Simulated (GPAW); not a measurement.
# CaBr₂ and SrBr₂: how the bands change down the column

CaBr₂ and SrBr₂ in single layers of one structure, both calculated in GPAW with the LDA functional. They differ in one element alone, Ca and Sr, which stand in one column of the periodic table. Each panel has its zero at its own valence-band top.

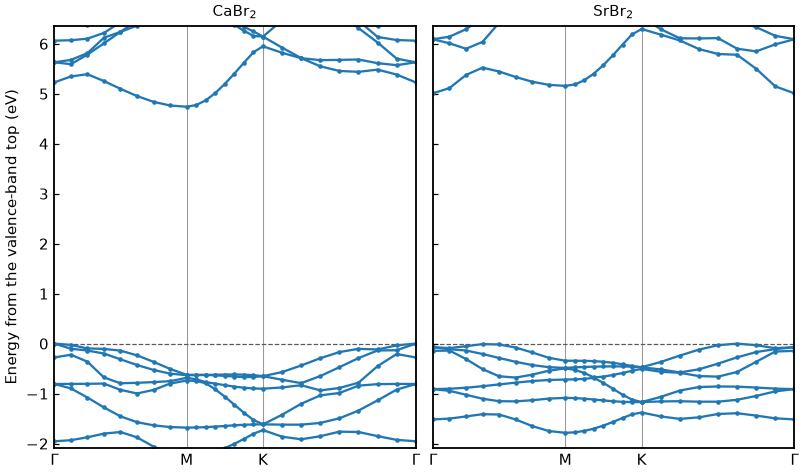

| compound | a (Å) | gap on the path (eV) | kind | valence top | conduction bottom |
| --- | --- | --- | --- | --- | --- |
| CaBr₂ | 4.12 | 4.74 | indirect | Γ | M |
| SrBr₂ | 4.44 | 5.01 | indirect | between Γ and K (about 37 % of the way from Γ) | Γ |

From CaBr₂ to SrBr₂ the gap rises, from 4.74 to 5.01 eV. Both gaps are indirect on this path. Spin–orbit coupling is left out, which matters most for the heaviest of them.

Measured cost of this study's runs, whether or not they are used above (GPAW, LDA, 3 atoms, cutoff 450 eV), on shared hosts:

| run | formula | k-mesh | hardware | wall time |
| --- | --- | --- | --- | --- |
| SCF | CaBr2 | 9×9×1 | 4 MPI ranks of Arm Neoverse V1 | 9.6 s |
| bands | CaBr2 | – | 4 MPI ranks of Arm Neoverse V1 | 18 s |
| SCF | SrBr2 | 9×9×1 | 8 MPI ranks of Arm Neoverse V1 | 8 s |
| bands | SrBr2 | – | 8 MPI ranks of Arm Neoverse V1 | 12 s |

Each time is that of one step. Some steps read the files of earlier runs, which need not all be listed here.
